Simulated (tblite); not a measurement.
# C4H12B2O: the cost of one run

Programs: tblite 0.8.0 and PySCF 2.14.0, with density-fitted response routines of our own. Each step states its level of theory. These are calculated values for one molecule in the gas phase, unless marked as measured. Atoms count from 0, in the outputs and in this text.

**1. The starting structure**

19 atoms, charge 0, multiplicity 1; geometry from: force field or distance geometry start.

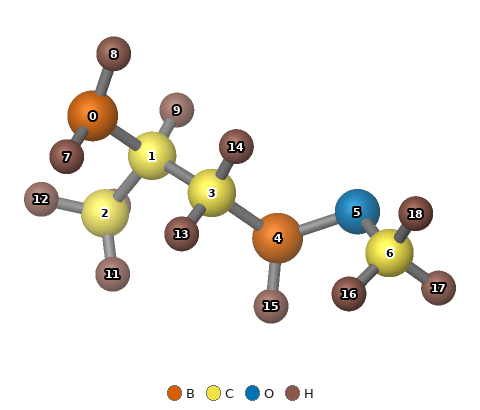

The starting geometry (boron orange, carbon yellow, oxygen blue, hydrogen brown), atoms numbered.

**2. Relaxing the molecule with GFN2-xTB**

Job settings and geometry (Å):

```
{"job": {"kind": "relax", "xc": "GFN2-xTB", "basis": "xTB"}, "charge": 0, "multiplicity": 1}
B     -2.097900     1.517100     0.529300
C     -1.382800     0.418600    -0.379900
C     -2.204400    -0.838000    -0.223600
C      0.006700     0.308000     0.189900
B      0.929200    -0.746100    -0.526600
O      2.196500    -0.199100    -1.066700
C      3.224000    -0.294100    -0.139200
H     -2.059900     1.323400     1.698500
H     -1.846200     2.644500     0.209800
H     -1.380700     0.795200    -1.406900
H     -2.487600    -1.279700    -1.218700
H     -1.770900    -1.617200     0.406900
H     -3.194100    -0.546700     0.249200
H     -0.075200     0.035000     1.266900
H      0.455200     1.319300     0.157200
H      1.033300    -1.812000    -0.026600
H      2.905700    -0.667600     0.851500
H      3.969100    -1.026800    -0.548000
H      3.770000     0.675400    -0.030400
```

The run is started by

```
OMP_NUM_THREADS=1 python probes_run.py task.json out
```

This one command runs all jobs of the session in turn.

Q: Estimate the wall time and peak memory of this first job on 1 thread of Arm Neoverse N1, shared host.

About 2.3 s, with a peak of 0.18 GiB.
